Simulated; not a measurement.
## Abstraction of H: GaH2(CH3) + C2HF4O → GaH(CH3) + C2H2F4O

Species: GaH2(CH3), singlet; C2HF4O `F[C](F)OC(F)F`, doublet; GaH(CH3), doublet; C2H2F4O (1,1′-oxybis[1,1-difluoromethane]) `FC(F)OC(F)F`, singlet. A radical takes H: the energy is the difference in strength between the Ga–H bond broken and the C–H bond made.

Shapes, held fixed at every level: PBE0-D4/def2-TZVP. Flexible molecules stand in one conformer, not always the lowest. Programs: an electronic-structure code. Electronic energies: no zero-point or thermal term.

| level | kind | ΔE (kJ/mol) | core time (sum over the molecules) |
| --- | --- | --- | --- |
| MP2/def2-TZVPP | perturbation theory | -116.1 | – |
| HF/def2-TZVPP | Hartree–Fock | -93.6 | – |
| PBE-D4/def2-TZVPP | GGA | -106.3 | 42 s |
| B3LYP-D4/def2-TZVPP | global hybrid | -106.5 | 49 s |
| PBE0-D4/def2-TZVPP | global hybrid | -106.9 | 37 s |
| wB97X-V/def2-TZVPP | range-separated hybrid | -101.7 | 88 s |
| B2PLYP/def2-TZVPP | double hybrid | -108.5 | 66 s |

B2PLYP/def2-TZVPP gives ΔE = -108.5 kJ/mol; the levels span -116.1 to -93.6. The median of the levels is -106.5. No measured value is set beside it here. Open shells run unrestricted. Relativity is left out for Ga. Outer-core shells of Ga are correlated in most correlated rows, in sets that cover them unevenly. Core time is wall time times threads, on shared x86 and Arm servers, and rough.

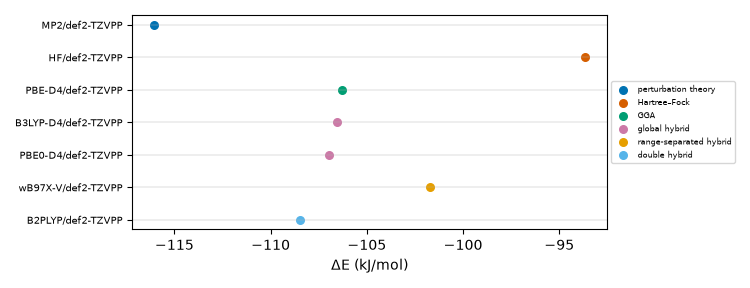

The values of the table, level by level.

Timing: 26 timed runs behind this (inputs of 6 to 9 atoms) took 1.6 s to 5.4 min of wall time each (median 6.3 s), on 2 to 4 threads of AMD EPYC 7R13 or Arm Neoverse V1 (where recorded), plus one NVIDIA H100 GPU for one of the runs. Some hosts and some GPUs were shared, so the times are rough. The program was a development build.
